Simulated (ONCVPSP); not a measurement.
**S: pseudopotential generation**

- system: sulfur (S, Z = 16), core [Ne], reference valence 3s2 3p4, valence charge 6.
- method: ONCV potential, PBE, scalar-relativistic, made with ONCVPSP 4.0.1

## Input
```
# ATOM AND REFERENCE CONFIGURATION
# atsym  z   nc   nv     iexc    psfile
  S 16.00    3    2        4      upf
#
#   n    l    f
    1    0    2.00
    2    0    2.00
    2    1    6.00
    3    0    2.00
    3    1    4.00
#
# PSEUDOPOTENTIAL AND OPTIMIZATION
# lmax
    2
#
#   l,   rc,      ep,       ncon, nbas, qcut
    0    1.15    0.00    3    7    4.90
    1    1.80    0.00    3    7    5.00
    2    1.85    0.27    3    7    5.60
#
# LOCAL POTENTIAL
# lloc, lpopt,  rc(5),   dvloc0
    4    5    0.75    4.00
#
# VANDERBILT-KLEINMAN-BYLANDER PROJECTORs
# l, nproj, debl
    0    2    0.70
    1    2    2.10
    2    2    1.15
#
# MODEL CORE CHARGE
# icmod, fcfact, rcfact
    3    3.00    1.60
#
# LOG DERIVATIVE ANALYSIS
# epsh1, epsh2, depsh
   -2.00    5.00    0.02
#
# OUTPUT GRID
# rlmax, drl
    6.00    0.01
#
# TEST CONFIGURATIONS
# ncnf
    4
# nvcnf
#   n    l    f
    2
    3    0    2.00
    3    1    3.00
#
    2
    3    0    2.00
    3    1    2.00
#
    2
    3    0    2.00
    3    1    1.00
#
    2
    3    0    0.00
    3    1    6.00
#
```

Command:
```bash
oncvpsp.x < S.dat > S.out
```

## Log (extracts)
```
ONCVPSP  (Optimized Norm-Conservinng Vanderbilt PSeudopotential)
scalar-relativistic version 4.0.1

#   n    l    f        energy (Ha)
    1    0    2.00    -8.8416530E+01
    2    0    2.00    -7.7801439E+00
    2    1    6.00    -5.7514782E+00
    3    0    2.00    -6.3416348E-01
    3    1    4.00    -2.5756665E-01

Reference configufation results
  iterations    24
  all-electron total energy (Ha)   -3.99045897D+02

Begin loop to  construct optimized pseudo wave functions
and semi-local pseudopoentials for all angular momenta

   Wellstate for l =  0  n =  4
     eigenvalue =   0.0658
     asymptotic potential =   0.5658
     half-point radius =  9.5104

Calculating optimized projector #   1

 for l=   0

    Fraction of norm inside rc  0.190852
    Optimizing pswf for qcut=   4.90 a_B^-1,  ecut=  12.01 Ha
    Residual kinetic energy error=  1.28D-03 Ha

    Energy error per electron        Cutoff
         Ha          eV             Ha
         0.01000     0.27211        8.70
         0.00100     0.02721       12.48
         0.00010     0.00272       43.69
         0.00001     0.00027      143.73

Calculating optimized projector #   2

 for l=   0

    Fraction of norm inside rc  0.025193
    Optimizing pswf for qcut=   4.90 a_B^-1,  ecut=  12.01 Ha
    Residual kinetic energy error=  5.13D-04 Ha

    Energy error per electron        Cutoff
         Ha          eV             Ha
         0.01000     0.27211        5.13
         0.00100     0.02721       10.10
         0.00010     0.00272       47.05
         0.00001     0.00027      134.56

   Wellstate for l =  1  n =  5
     eigenvalue =   1.8424
     asymptotic potential =   2.3424
     half-point radius =  4.0644

Calculating optimized projector #   1

 for l=   1

    Fraction of norm inside rc  0.446265
    Optimizing pswf for qcut=   5.01 a_B^-1,  ecut=  12.54 Ha
    Residual kinetic energy error=  1.71D-05 Ha

    Energy error per electron        Cutoff
         Ha          eV             Ha
         0.01000     0.27211        4.07
         0.00100     0.02721        5.75
         0.00010     0.00272        7.43
         0.00001     0.00027       19.48

Calculating optimized projector #   2

 for l=   1

    Fraction of norm inside rc  0.111371
    Optimizing pswf for qcut=   5.01 a_B^-1,  ecut=  12.54 Ha
    Residual kinetic energy error=  7.93D-05 Ha

    Energy error per electron        Cutoff
         Ha          eV             Ha
         0.01000     0.27211        5.27
         0.00100     0.02721        6.77
         0.00010     0.00272       10.49
         0.00001     0.00027       34.99

   Wellstate for l =  2  n =  3
     eigenvalue =   0.2700
     asymptotic potential =   0.7700
     half-point radius =  4.3500

   Wellstate for l =  2  n =  4
     eigenvalue =   1.4200
     asymptotic potential =   1.9200
     half-point radius =  3.3607

Calculating optimized projector #   1

 for l=   2

    Fraction of norm inside rc  0.273830
    Optimizing pswf for qcut=   5.59 a_B^-1,  ecut=  15.63 Ha
    Residual kinetic energy error=  1.76D-04 Ha

    Energy error per electron        Cutoff
         Ha          eV             Ha
         0.01000     0.27211        9.34
         0.00100     0.02721       13.06
         0.00010     0.00272       19.85
         0.00001     0.00027       59.43

Calculating optimized projector #   2

 for l=   2

    Fraction of norm inside rc  0.313903
    Optimizing pswf for qcut=   5.59 a_B^-1,  ecut=  15.63 Ha
    Residual kinetic energy error=  2.69D-03 Ha

    Energy error per electron        Cutoff
         Ha          eV             Ha
         0.01000     0.27211       13.45
         0.00100     0.02721       17.51
         0.00010     0.00272       43.82
         0.00001     0.00027       69.27

Construct Vanderbilt / Kleinmman-Bylander projectors

B matrix Hermiticity error, ll=   0
   1   2    1.8862E-05

  Orthonormal projector coefficients  2.8703E+01  5.2105E+00

B matrix Hermiticity error, ll=   1
   1   2   -9.6198E-05

  Orthonormal projector coefficients  4.8857E+00  4.8171E-01

B matrix Hermiticity error, ll=   2
   1   2    4.4018E-05

  Orthonormal projector coefficients -3.5872E+00 -2.6587E+00

Model core correction analysis
  based on d2Exc/dn_idn_j

d2excae - all-electron derivatives

   -3.565429D-02   -2.889825D-02
   -2.889905D-02   -2.683391D-02

d2excps - pseudofunction derivatives with no core correction

   -3.765348D-02   -3.028019D-02
   -3.028169D-02   -2.767935D-02

rms 2nd derivative error    1.460566E-03

rmatch, rhocmatch    0.9191    2.0106

Teter function model core charge with specified parameters

d2excps - pseudofunction derivatives with core correction

   -3.329092D-02   -2.751203D-02
   -2.751285D-02   -2.596600D-02

rms 2nd derivative error    1.595457E-03

Pseudoatom total energy  -10.161465

Diagnostic tests using Vanderbilt-Kleinman-Bylander pseudopotentials
  1 or more projectors used as specified by nproj input data

   l    rcore       rmatch      e in        delta e   norm test  slope test

   0   1.1537192   1.1887486  -0.6341635  -0.0000616   0.9999129   1.0001643
   0   1.1537192   1.1887486   0.0658365   0.0002536   0.9998039   0.9998039

   1   1.8069606   1.8618238  -0.2575667   0.0000112   1.0000365   1.0001697
   1   1.8069606   1.8618238   1.8424333   0.0000070   1.0001629   1.0001629

   2   1.8507195   1.9069114   0.2700000  -0.0001128   1.0000019   1.0000019
   2   1.8507195   1.9069114   1.4200000  -0.0000038   1.0000907   1.0000907

 Testing for bound ghosts
   n   l    E NL Schr. Eq   E Basis Diag.   E Cutoff

   1   0       -0.634225       -0.595236    139.41

   2   1       -0.257555       -0.251819     67.76

 Testing for highly-localized positive-energy ghosts
       l    <radius>/rc     E Basis Diag.   E Cutoff

       0        0.399174        2.740207    139.41  WARNING - GHOST(+)

Test configuration 0

   n   l     f        eae           eps        diff
   1   0  2.0000  -88.41652986
   2   0  2.0000   -7.78014389
   2   1  6.0000   -5.75147815
   3   0  2.0000   -0.63416348   -0.63422506   -6.16D-05
   3   1  4.0000   -0.25756665   -0.25755544    1.12D-05

    Total energies and differences
      AE_ref= -3.99045897D+02  AE_tst= -3.99045897D+02  dif=  0.00D+00
      PS_ref= -1.01614648D+01  PS_tst= -1.01614648D+01  dif= -3.55D-15
      PSP excitation error=  3.55D-15

Test configuration 1

   n   l     f        eae           eps        diff
   1   0  2.0000  -88.85691563
   2   0  2.0000   -8.21160838
   2   1  6.0000   -6.18387562
   3   0  2.0000   -1.01539259   -1.01542722   -3.46D-05
   3   1  3.0000   -0.61723853   -0.61715673    8.18D-05

    Total energies and differences
      AE_ref= -3.99045897D+02  AE_tst= -3.98613400D+02  dif=  4.32D-01
      PS_ref= -1.01614648D+01  PS_tst= -9.72898176D+00  dif=  4.32D-01
      PSP excitation error=  1.40D-05

Test configuration 2

   n   l     f        eae           eps        diff
   1   0  2.0000  -89.38912480
   2   0  2.0000   -8.72563029
   2   1  6.0000   -6.69971000
   3   0  2.0000   -1.44776377   -1.44790860   -1.45D-04
   3   1  2.0000   -1.02822291   -1.02816225    6.07D-05

    Total energies and differences
      AE_ref= -3.99045897D+02  AE_tst= -3.97794495D+02  dif=  1.25D+00
      PS_ref= -1.01614648D+01  PS_tst= -8.91011563D+00  dif=  1.25D+00
      PSP excitation error=  5.24D-05

Test configuration 3

   n   l     f        eae           eps        diff
   1   0  2.0000  -90.00433218
   2   0  2.0000   -9.31180095
   2   1  6.0000   -7.28871568
   3   0  2.0000   -1.91986780   -1.92068741   -8.20D-04
   3   1  1.0000   -1.48007002   -1.48058670   -5.17D-04

    Total energies and differences
      AE_ref= -3.99045897D+02  AE_tst= -3.96543479D+02  dif=  2.50D+00
      PS_ref= -1.01614648D+01  PS_tst= -7.65887648D+00  dif=  2.50D+00
      PSP excitation error= -1.71D-04

Test configuration 4

   n   l     f        eae           eps        diff
   1   0  2.0000  -88.52172130
   2   0  2.0000   -7.88343995
   2   1  6.0000   -5.85369650
   3   1  6.0000   -0.29678468   -0.29680635   -2.17D-05

    Total energies and differences
      AE_ref= -3.99045897D+02  AE_tst= -3.98283720D+02  dif=  7.62D-01
      PS_ref= -1.01614648D+01  PS_tst= -9.39918795D+00  dif=  7.62D-01
      PSP excitation error= -1.01D-04
```

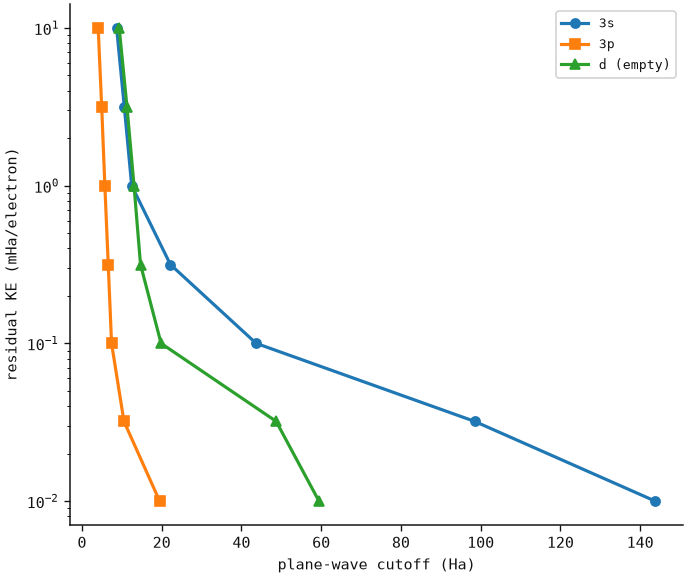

Residual kinetic energy of the pseudo-waves (the first of each channel, and further valence shells) beyond the plane-wave cutoff, as the generator prints it.

- Cutoffs for the occupied states: 12 Ha for 1 mHa and 44 Ha for 0.1 mHa per electron. The first is set by 3s.
- Cutoffs for 1 mHa per electron: d (empty): 13 Ha; 3s: 12 Ha; 3p: 5.7 Ha.

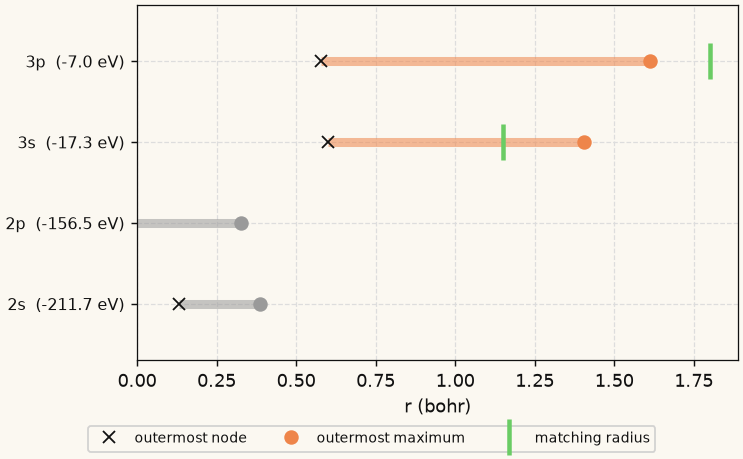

Outer shells of the all-electron reference atom: each bar runs from the outermost node (or the nucleus) to the outermost maximum of u(r); the tick is the radius chosen for the pseudo-wave. Shells without a tick have no pseudo-wave of their own. Levels, nodes and maxima are from ld1.x, scalar-relativistic.

- Radii against the shells: 3s: 1.15 bohr, between node and maximum; 3p: 1.80 bohr, outside the maximum.

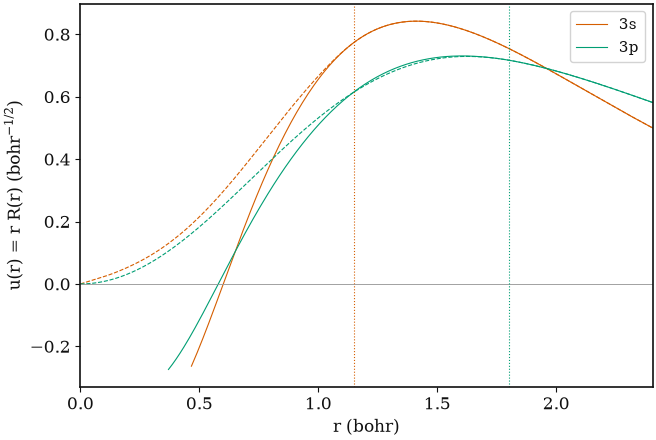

Pseudo-waves (dashed) against the all-electron radial functions (solid). Dotted lines mark the matching radii. The innermost oscillations of some all-electron curves aren't drawn. Pseudo-waves: 3s has no node; 3p has no node.

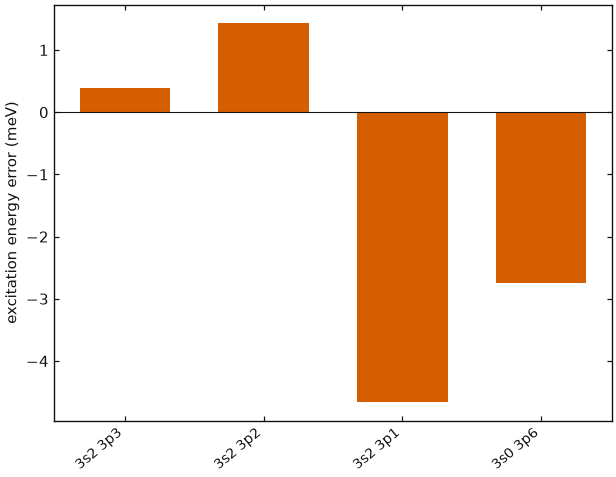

Errors, all-electron minus pseudo, of the energies of valence configurations relative to the unpolarised reference 3s2 3p4.

- Worst configuration: 3s2 3p1 (charge +3): the error is -4.7 meV on an all-electron energy of +68.09 eV relative to the reference, or 0.0068 %.
- Configurations within 10 meV and within 50 meV: 4 and 4 of 4.

## Summary

- outcome: generated, with a spurious state above the valence levels
- cutoffs needed: 12 Ha and 44 Ha (the cutoffs at which the residual kinetic energy of the hardest occupied pseudo-wave falls to 1 and 0.1 mHa per electron)
- ghost test: no bound ghost flagged; GHOST(+) flagged for s at 74.6 eV
- largest excitation error: -4.7 meV (all-electron minus pseudo) for 3s2 3p1, out of 4 test configurations
- rms error of d²Exc/dni dnj: 1.46 mHa without and 1.60 mHa with the model core
- clearest signs, in the scattering phases, of states that the all-electron atom lacks: s near 2.7 Ha
- range over which the phases arctan(r R′/R) at the test radius agree within 0.05 rad (a looser test near the poles than one of phase shifts): s: up to about 2.4 Ha; p: up to about 3.6 Ha; d: up to about 3.1 Ha; f: not judged, local potential alone
- hardware: 1 CPU thread, shared host
- wall time: 3.3 s

## Remarks

The scattering phases show an s state near 2.7 Ha, 3.4 Ha above the channel's reference energy, that the all-electron atom lacks; it spoils states at that energy.
